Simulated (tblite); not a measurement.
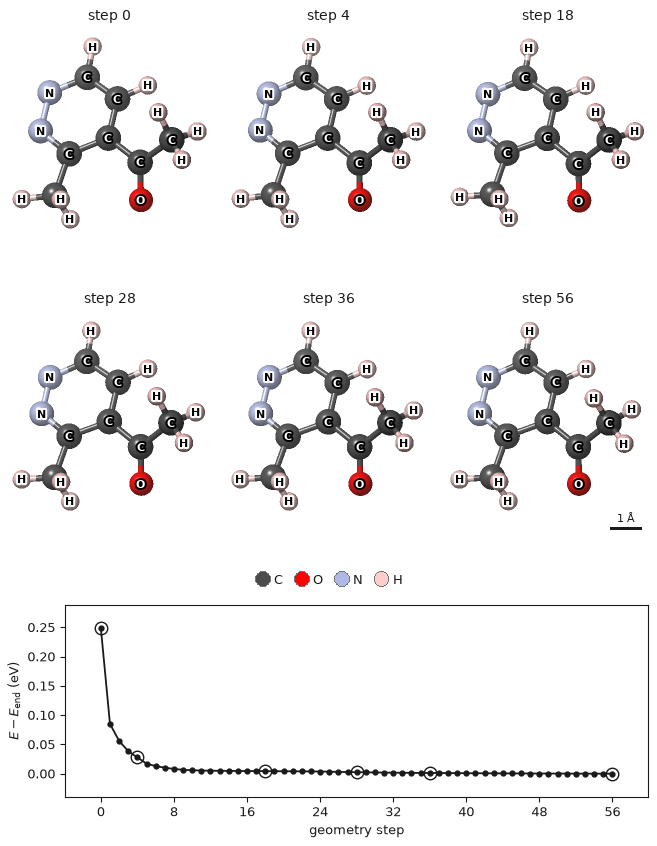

Frames of a relaxation of C$_{7}$H$_{8}$N$_{2}$O, marked on the history of the run. A ball-and-stick model, seen at a tilt.

Theory: GFN2-xTB geometry optimisation, gas phase in tblite 0.8.0. 

Question: Describe the path.

Answer: After 56 geometry steps the energy has fallen by 0.249 eV. An H atom moves most after the best rigid fit: 0.20 Å. Largest moves by element: H 0.20 Å, N 0.06 Å, C 0.05 Å, O 0.03 Å. Near-neighbour distances that change, for instance: N–N 1.366 → 1.295 Å, C–N 1.358 → 1.324 Å, C–O 1.233 → 1.207 Å, C–C 1.396 → 1.415 Å. Among the angles between lasting bonds that change: C–C–C 118.7° → 115.2°, H–C–H 107.2° → 110.2°, H–C–H 110.1° → 107.3°. From step 0 to 4: an N atom moves most (0.04 Å), energy −0.221 eV. From step 4 to 18: an H atom moves most (0.06 Å), energy −0.023 eV. From step 18 to 28: an H atom moves most (0.07 Å), energy −0.002 eV. From step 28 to 36: an H atom moves most (0.07 Å), energy −0.001 eV. From step 36 to 56: an H atom moves most (0.06 Å), energy −0.001 eV.

| step | E − E(0), eV |
| --- | --- |
| 0 | 0.0000 |
| 1 | -0.1637 |
| 2 | -0.1927 |
| 3 | -0.2104 |
| 4 | -0.2210 |
| 5 | -0.2315 |
| 6 | -0.2358 |
| 7 | -0.2384 |
| 8 | -0.2406 |
| 9 | -0.2421 |
| 10 | -0.2429 |
| 12 | -0.2436 |
| 15 | -0.2440 |
| 17 | -0.2443 |
| 20 | -0.2446 |
| 22 | -0.2447 |
| 25 | -0.2453 |
| 27 | -0.2459 |
| 29 | -0.2464 |
| 32 | -0.2470 |
| 34 | -0.2473 |
| 37 | -0.2476 |
| 39 | -0.2478 |
| 41 | -0.2480 |
| 44 | -0.2482 |
| 46 | -0.2484 |
| 49 | -0.2485 |
| 51 | -0.2486 |
| 54 | -0.2487 |
| 56 | -0.2487 |
